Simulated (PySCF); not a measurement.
**BHS: frequency calculation**

The run: frequency calculation of BHS. Method and program: RKS PBE0-D4/def2-TZVP, density fitting (PySCF 2.14.0).

The geometry comes from this level: PBE0-D4/def2-TZVP.

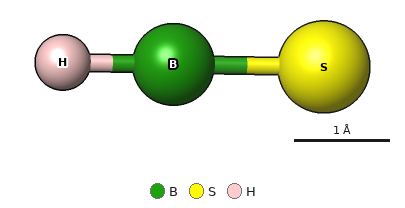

Fig. 1: The structure (ball-and-stick view, seen on its broad side). Bond lengths as drawn: B–H 1.17 Å and B–S 1.60 Å.

Input
```python
import json, numpy as np
from pyscf import gto, scf, dft, mp, cc
EV, BOHR = 27.211386245988, 0.529177210903
mol = gto.M(atom="""
B -1.103921 0.445314 -1.072574
S -0.529373 1.934100 -0.993528
H -1.528585 -0.648404 -1.130930
""", basis="def2-tzvp", charge=0, spin=0, max_memory=8670, verbose=0)
def mean_field(mol, dm=None):
    mf = dft.RKS(mol, xc="pbe0").density_fit()
    mf.conv_tol = 1e-9; mf.grids.level = 4
    mf.kernel(dm0=dm)
    if not mf.converged: mf = mf.newton().run(mf.mo_coeff, mf.mo_occ)
    assert mf.converged
    return mf
def d4(mol):
    from pyscf.dispersion.dftd4 import DFTD4Dispersion
    real = gto.M(atom=[(mol.atom_pure_symbol(i), mol.atom_coord(i)) for i in range(3)], unit='B', charge=mol.charge, spin=None, basis='def2-svp', verbose=0)
    r = DFTD4Dispersion(real, xc="pbe0", atm=True).get_dispersion(grad=True); return r["energy"], r["gradient"]
def energy_and_gradient(mol, dm=None):
    mf = mean_field(mol, dm); e, g = d4(mol)
    return mf, (mf.e_tot + e) * EV, (mf.nuc_grad_method().kernel()[:3] + g) * EV / BOHR
out = {}
from pyscf.hessian import thermo
mf = mean_field(mol); n = mol.natm; h = mf.Hessian().kernel(); x0 = mol.atom_coords()
for i in range(n):
    for a in range(3):
        g = []
        for s in (1, -1):
            x = x0.copy(); x[i, a] += s * 0.005; g.append(d4(mol.set_geom_(x, unit='B', inplace=False))[1])
        h[i, :, a, :] += (g[0] - g[1]) / 0.01
for i in range(n): h[i, i] -= h[i].sum(0)  # translational sum rule: the analytic Hessian lacks the grid's response
w = thermo.harmonic_analysis(mol, h, imaginary_freq=False)['freq_wavenumber']; r = w[w > 0] * 1.239842e-4; T = [298.15, 498.15, 698.15, 898.15]
print("Vibrations: " + " ".join(f"{a:.2f}" for a in w) + f" cm⁻¹, zero-point energy {r.sum() / 2:.6f} eV")
A = [r.sum() / 2 + 8.617333e-5 * t * np.log(1 - np.exp(-r / 8.617333e-5 / t)).sum() for t in T]
out.update(energy=(mf.e_tot + d4(mol)[0]) * EV, converged=True, hessian=(h.transpose(0, 2, 1, 3).reshape(3 * n, -1) * EV / BOHR**2).round(5).tolist(), temperatures=T, free_energy=A)
out['s2'] = mf.spin_square()[0]; out['nelec'] = mol.nelec
print(f"Total energy {out['energy']:.6f} eV, <S^2> {out['s2']:.4f}")
json.dump(out, open("out.json", "w"), default=float)
```

Launched with:
```bash
OMP_NUM_THREADS=4 python run.py
```

What the program printed
```
Vibrations: 730.36 730.37 1211.93 2836.90 cm⁻¹, zero-point energy 0.341549 eV
Total energy -11523.804179 eV, <S^2> 0.0000
```

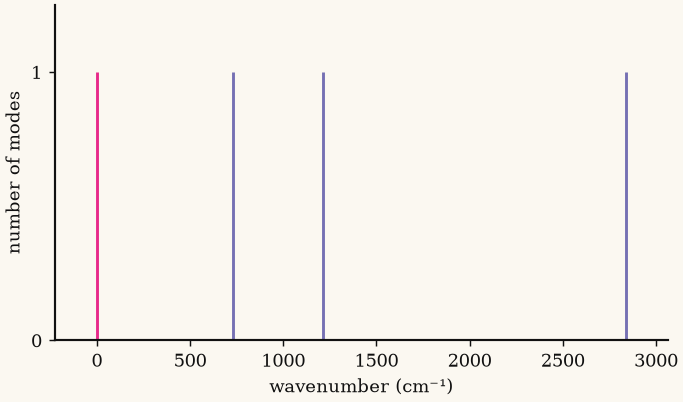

Fig. 2: Harmonic vibrational wavenumbers from the force constants; neighbouring modes closer than 13 cm⁻¹ are counted in one stick. 4 modes from 0i to 2837 cm⁻¹, none imaginary.

Key numbers

```tsv
quantity	value
outcome	converged
total energy	−11523.8042 eV
hardware	4 threads of Arm Neoverse V2, 23 GiB of memory available, shared host
wall time	9.1 s (CPU time 30 s)
peak memory	1 GiB
```
